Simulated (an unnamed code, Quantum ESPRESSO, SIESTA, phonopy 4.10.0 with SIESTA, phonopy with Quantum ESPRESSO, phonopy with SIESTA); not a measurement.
# BeAgI3 (Pm-3m): modes at Γ in several programs, part 2 of 2

Wanted: relaxed cell and Γ modes of BeAgI3 (Pm-3m), from more than one program.

Quantum ESPRESSO 7.5; DFT LDA, scalar-relativistic, plane waves, PseudoDojo norm-conserving pseudopotentials (first level; the others are named where they enter).

So far. Step 5 (From forces to phonons, Quantum ESPRESSO LDA (own cell)): The lowest optical mode at Γ is imaginary, 179i cm⁻¹. Step 6 (Forces on displaced atoms, SIESTA LDA DZP): The largest force components lie between 0.017 and 0.077 eV/Å.

The structure was built from a prototype and need not be the compound's stable phase.

## Step 7: From forces to phonons, SIESTA LDA DZP

Level of this step: DFT LDA, numerical atomic orbitals (DZP), PseudoDojo norm-conserving pseudopotentials converted to PSML (phonopy 4.10.0 with SIESTA).

phonons.py

```python
import numpy as np
import phonopy

ph = phonopy.load('phonopy_disp.yaml', produce_fc=False, is_nac=False)
f = np.load('forces.npy')
ph.forces = f - f.mean(axis=1, keepdims=True)
ph.produce_force_constants()
ph.symmetrize_force_constants()
ph.run_qpoints([[0, 0, 0]])
print('THz', np.round(ph.qpoints.frequencies[0], 3))
ph.set_irreps([0, 0, 0], degeneracy_tolerance=0.05)
ph.show_irreps()
```

Started as:

```
> python phonons.py
```

The log of the run:

```text
THz [-4.997 -4.997 -4.997 -2.21  -2.21  -2.21  -1.9   -1.9   -1.9    0.
  0.     0.     3.884  3.884  3.884]

-------------------------------
  Irreducible representations
-------------------------------
q-point: [0. 0. 0.]
Point group: m-3m
Point group at q-point: m-3m

Original rotation matrices:

     1         2         3         4         5         6
 --------  --------  --------  --------  --------  --------
  1  0  0  -1  0  0   0 -1  0   0  1  0  -1  0  0   1  0  0
  0  1  0   0 -1  0   1  0  0  -1  0  0   0 -1  0   0  1  0
  0  0  1   0  0 -1   0  0  1   0  0 -1   0  0  1   0  0 -1

     7         8         9        10        11        12
 --------  --------  --------  --------  --------  --------
  0  1  0   0 -1  0   1  0  0  -1  0  0   0 -1  0   0  1  0
 -1  0  0   1  0  0   0 -1  0   0  1  0  -1  0  0   1  0  0
  0  0  1   0  0 -1   0  0 -1   0  0  1   0  0 -1   0  0  1

    13        14        15        16        17        18
 --------  --------  --------  --------  --------  --------
 -1  0  0   1  0  0   0  1  0   0 -1  0   0  0  1   0  0 -1
  0  1  0   0 -1  0   1  0  0  -1  0  0   1  0  0  -1  0  0
  0  0 -1   0  0  1   0  0 -1   0  0  1   0  1  0   0 -1  0

    19        20        21        22        23        24
 --------  --------  --------  --------  --------  --------
  0  0  1   0  0 -1   0  0  1   0  0 -1   0  0  1   0  0 -1
  0 -1  0   0  1  0  -1  0  0   1  0  0   0  1  0   0 -1  0
  1  0  0  -1  0  0   0 -1  0   0  1  0  -1  0  0   1  0  0

    25        26        27        28        29        30
 --------  --------  --------  --------  --------  --------
  0  0 -1   0  0  1   0  0 -1   0  0  1   0  0 -1   0  0  1
  1  0  0  -1  0  0   0 -1  0   0  1  0  -1  0  0   1  0  0
  0 -1  0   0  1  0  -1  0  0   1  0  0   0  1  0   0 -1  0

    31        32        33        34        35        36
 --------  --------  --------  --------  --------  --------
  0  0 -1   0  0  1   0  1  0   0 -1  0   1  0  0  -1  0  0
[...]
37        38        39        40        41        42
 --------  --------  --------  --------  --------  --------
[...]
43        44        45        46        47        48
 --------  --------  --------  --------  --------  --------
[...]
Transformation matrix:

 1.000  0.000  0.000
 0.000  1.000  0.000
 0.000  0.000  1.000

Rotation matrices after transformation matrix:

     E         i        C4        S4       C4^2       sgh
 --------  --------  --------  --------  --------  --------
[...]
C4        S4       C4^2       sgh       C2        sgd
 --------  --------  --------  --------  --------  --------
[...]
C4^2       sgh       C2        sgd       C3        S6
 --------  --------  --------  --------  --------  --------
[...]
C2        sgd       C3        S6        C4        S4
 --------  --------  --------  --------  --------  --------
[...]
C3        S6        C2        sgd       C3        S6
 --------  --------  --------  --------  --------  --------
[...]
C4        S4        C3        S6        C4        S4
 --------  --------  --------  --------  --------  --------
[...]
0  1  0   0 -1  0   0  0  1   0  0 -1   0  0  1   0  0 -1
  1  0  0  -1  0  0   1  0  0  -1  0  0   0 -1  0   0  1  0

    C3        S6        C2        sgd       C3        S6
 --------  --------  --------  --------  --------  --------
  0 -1  0   0  1  0  -1  0  0   1  0  0   0 -1  0   0  1  0
  0  0  1   0  0 -1   0  0  1   0  0 -1   0  0 -1   0  0  1
 -1  0  0   1  0  0   0  1  0   0 -1  0   1  0  0  -1  0  0

    C2        sgd       C3        S6        C4        S4
 --------  --------  --------  --------  --------  --------
 -1  0  0   1  0  0   0  1  0   0 -1  0   1  0  0  -1  0  0
  0  0 -1   0  0  1   0  0 -1   0  0  1   0  0 -1   0  0  1
  0 -1  0   0  1  0  -1  0  0   1  0  0   0  1  0   0 -1  0

Character table:

  1 (  -4.997): T1u
    ( 3,   0.0) ( 3, 180.0) ( 1,   0.0) ( 1, 180.0) ( 1, 180.0) ( 1,   0.0)
    ( 1,   0.0) ( 1, 180.0) ( 1, 180.0) ( 1,   0.0) ( 1, 180.0) ( 1,   0.0)
    ( 1, 180.0) ( 1,   0.0) ( 1, 180.0) ( 1,   0.0) ( 0,   0.0) ( 0,   0.0)
    ( 1, 180.0) ( 1,   0.0) ( 0,   0.0) ( 0,   0.0) ( 1,   0.0) ( 1, 180.0)
    ( 0,   0.0) ( 0,   0.0) ( 1, 180.0) ( 1,   0.0) ( 0,   0.0) ( 0,   0.0)
    ( 1,   0.0) ( 1, 180.0) ( 0,   0.0) ( 0,   0.0) ( 1,   0.0) ( 1, 180.0)
    ( 0,   0.0) ( 0,   0.0) ( 1, 180.0) ( 1,   0.0) ( 0,   0.0) ( 0,   0.0)
    ( 1, 180.0) ( 1,   0.0) ( 0,   0.0) ( 0,   0.0) ( 1,   0.0) ( 1, 180.0)

  4 (  -2.210): T2u
    ( 3,   0.0) ( 3, 180.0) ( 1, 180.0) ( 1,   0.0) ( 1, 180.0) ( 1,   0.0)
    ( 1, 180.0) ( 1,   0.0) ( 1, 180.0) ( 1,   0.0) ( 1,   0.0) ( 1, 180.0)
    ( 1, 180.0) ( 1,   0.0) ( 1,   0.0) ( 1, 180.0) ( 0,   0.0) ( 0,   0.0)
    ( 1,   0.0) ( 1, 180.0) ( 0,   0.0) ( 0,   0.0) ( 1, 180.0) ( 1,   0.0)
    ( 0,   0.0) ( 0,   0.0) ( 1,   0.0) ( 1, 180.0) ( 0,   0.0) ( 0,   0.0)
    ( 1, 180.0) ( 1,   0.0) ( 0,   0.0) ( 0,   0.0) ( 1, 180.0) ( 1,   0.0)
    ( 0,   0.0) ( 0,   0.0) ( 1,   0.0) ( 1, 180.0) ( 0,   0.0) ( 0,   0.0)
    ( 1,   0.0) ( 1, 180.0) ( 0,   0.0) ( 0,   0.0) ( 1, 180.0) ( 1,   0.0)

  7 (  -1.900): T1u
[...]
10 (  -0.000): T1u
[...]
13 (   3.884): T1u
    ( 3,   0.0) ( 3, 180.0) ( 1,   0.0) ( 1, 180.0) ( 1, 180.0) ( 1,   0.0)
    ( 1,   0.0) ( 1, 180.0) ( 1, 180.0) ( 1,   0.0) ( 1, 180.0) ( 1,   0.0)
    ( 1, 180.0) ( 1,   0.0) ( 1, 180.0) ( 1,   0.0) ( 0,   0.0) ( 0,   0.0)
    ( 1, 180.0) ( 1,   0.0) ( 0,   0.0) ( 0,   0.0) ( 1,   0.0) ( 1, 180.0)
    ( 0,   0.0) ( 0,   0.0) ( 1, 180.0) ( 1,   0.0) ( 0,   0.0) ( 0,   0.0)
    ( 1,   0.0) ( 1, 180.0) ( 0,   0.0) ( 0,   0.0) ( 1,   0.0) ( 1, 180.0)
    ( 0,   0.0) ( 0,   0.0) ( 1, 180.0) ( 1,   0.0) ( 0,   0.0) ( 0,   0.0)
    ( 1, 180.0) ( 1,   0.0) ( 0,   0.0) ( 0,   0.0) ( 1,   0.0) ( 1, 180.0)
```

Numbers from this step:

* highest optical zone-centre mode (no LO-TO term): 129.6 cm⁻¹
* lowest optical zone-centre mode: -166.7 cm⁻¹

No LO-TO term; unit eigenvectors of the mass-weighted matrix. The modes at Γ (shares of kinetic energy by element, %) (negative means imaginary):

```csv
mode,frequency (cm⁻¹),symmetry,Ag %,Be %,I %
1,-166.7,T1u,0,95,5
2,-166.7,T1u,0,95,5
3,-166.7,T1u,0,95,5
4,-73.7,T2u,0,0,100
5,-73.7,T2u,0,0,100
6,-73.7,T2u,0,0,100
7,-63.4,T1u,78,2,21
8,-63.4,T1u,78,2,21
9,-63.4,T1u,78,2,21
10,0.0,T1u,22,2,77
11,0.0,T1u,22,2,77
12,0.0,T1u,22,2,77
13,129.6,T1u,0,1,98
14,129.6,T1u,0,1,98
15,129.6,T1u,0,1,98
```

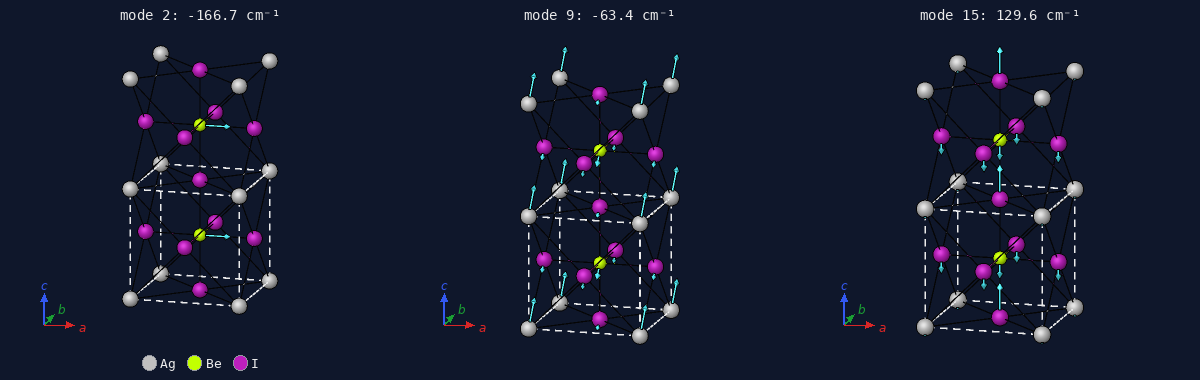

Displacement patterns of modes 2, 9 and 15 at Γ; arrows are exaggerated. 1×1×2 cells are drawn. Some periodic images of atoms are drawn too.

The highest optical mode goes from 119 cm⁻¹ in the first level to 130 cm⁻¹ in the same cell.

## Step 8: The two compared: Quantum ESPRESSO LDA PseudoDojo 78 (own cell) and SIESTA LDA DZP

Both runs label their modes, so like is set beside like.

Numbers from this step:

```yaml
root_mean_square_difference: 8.18 cm⁻¹
largest_difference: 11.91 cm⁻¹
```

Optical modes, paired by symmetry label. Frequencies side by side, by row:

```
q (reciprocal lattice)  mode  Quantum ESPRESSO LDA PseudoDojo 78 (own cell) (cm⁻¹)  SIESTA LDA DZP (cm⁻¹)
                 0 0 0     1                                                -178.6                 -166.7
                 0 0 0     2                                                -178.6                 -166.7
                 0 0 0     3                                                -178.6                 -166.7
                 0 0 0     4                                                -75.35                 -73.72
                 0 0 0     5                                                -75.35                 -73.72
                 0 0 0     6                                                -75.35                 -73.72
                 0 0 0     7                                                 -64.7                 -63.38
                 0 0 0     8                                                 -64.7                 -63.38
                 0 0 0     9                                                 -64.7                 -63.38
                 0 0 0    13                                                 118.5                  129.6
                 0 0 0    14                                                 118.5                  129.6
                 0 0 0    15                                                 118.5                  129.6
```

The largest difference on the solved modes is 11.9 cm⁻¹, 6.7 % of the first level's largest frequency in size, on a mode that goes from 179i to 167i cm⁻¹.

## Step 9: All levels side by side

Results are set side by side.

Optical modes at the zone centre, no LO-TO term. Levels:

```csv
level,volume (Å³/atom),highest (cm⁻¹),median (cm⁻¹),lowest optical (cm⁻¹),imaginary modes
Quantum ESPRESSO LDA PseudoDojo 78 (own cell),27.32,118.5,-70,-178.6,9
SIESTA LDA DZP,27.32,129.6,-68.5,-166.7,9
```

The highest mode spans 118.5 to 129.6 cm⁻¹ over the rows.

## Step 10: Outcome

```json
{"space group after relaxation": "Pm-3m", "highest and lowest optical mode, Quantum ESPRESSO LDA PseudoDojo 78 (own cell)": "118 and -179 cm⁻¹", "highest and lowest optical mode, SIESTA LDA DZP": "130 and -167 cm⁻¹", "highest optical zone-centre mode (no LO-TO term) (first level)": "118.5 cm⁻¹"}
```

**Reading.** With Quantum ESPRESSO LDA the optical modes of BeAgI3 at the zone centre run from 179i to 119 cm⁻¹, so the structure is a saddle point at this level. In the first level's cell, SIESTA LDA DZP misses Quantum ESPRESSO LDA PseudoDojo 78 by 4.6 % of its largest frequency in size (root mean square). Imaginary modes count as negative numbers here; near zero a small change of the force constants moves a frequency far, so these shares overstate differences in soft modes and another measure could rank the levels otherwise. Every level has imaginary modes at the zone centre, so this structure is a saddle point. These are harmonic frequencies at zero temperature: anharmonic shifts and linewidths and thermal expansion are left out. Spin-orbit coupling is left out, which can matter for the heavy elements here. In a metal the frequencies hang on the k mesh and the smearing, most of all near Kohn anomalies. The unnamed code's run uses PAW files made for PBE under another functional. The structure is a hypothetical one, built on a prototype. The electrons are smeared by 0.1 eV in the forces, which acts like an electron temperature; in a metal or semimetal, modes can move by several per cent with it and with the k mesh.

Measured cost (LDA, BeAgI3, 5 atoms), on 4 threads of Arm Neoverse V1, shared host:

| program | run | k-mesh | cutoff | basis | supercell | wall time |
| --- | --- | --- | --- | --- | --- | --- |
| unnamed code | SCF | 4×4×4 | 420 eV | – | – | 1.2 s |

[Host names and launcher messages were left out of these logs when they were recorded.]

[Logs are printed without paths, hosts, clocks, repeated set-up lines and the standing remarks that a program may print on its own settings, such as how far it seeks lower states.]

[Hosts, paths, dates, database ids (printed as entryN), source tags and the programs' standing remarks are cut or masked in the printed files.]
